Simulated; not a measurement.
# Counting the atoms in a cell of SnSe₂

SnSe₂ (space group Pmn2₁, No. 31); a = 3.777 Å, b = 7.381 Å and c = 6.388 Å. The picture shows the structure after relaxing cell and atoms with r²SCAN.

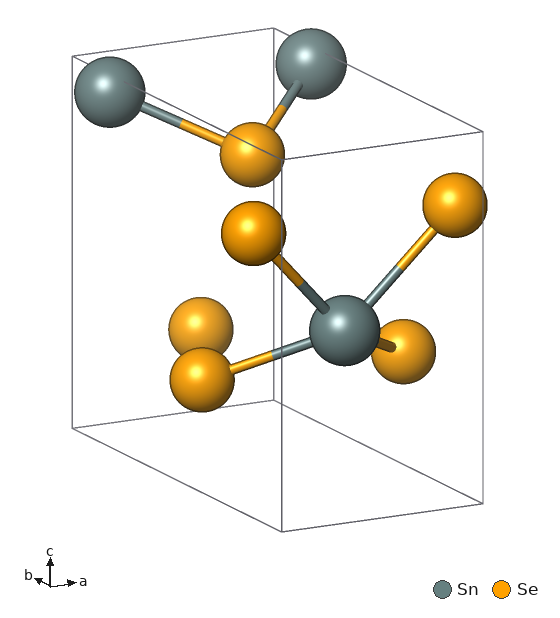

The picture shows more atoms than one cell owns: a corner is shared by eight cells, an edge by four and a face by two. That gives:

```
element      place  drawn  share of each  atoms
     Sn  on a face      2            1/2      1
     Sn     inside      1              1      1
     Se  on a face      4            1/2      2
     Se     inside      2              1      2
```

So the cell holds 2 Sn and 4 Se, which is two formula units of SnSe₂.

Its volume is 178.11 Å³ and the atoms in it weigh 553.30 u, so the density is 553.30 × 1.6605 / 178.11 = 5.16 g/cm³.

The structure was constructed for the calculation and doesn't come from an experiment.

Run time: 6.1 min on 8 threads of Arm Neoverse V2, shared host (cell relaxation, r2SCAN, SnSe2, 6 atoms, k-mesh 6×6×12, cutoff 500 eV).
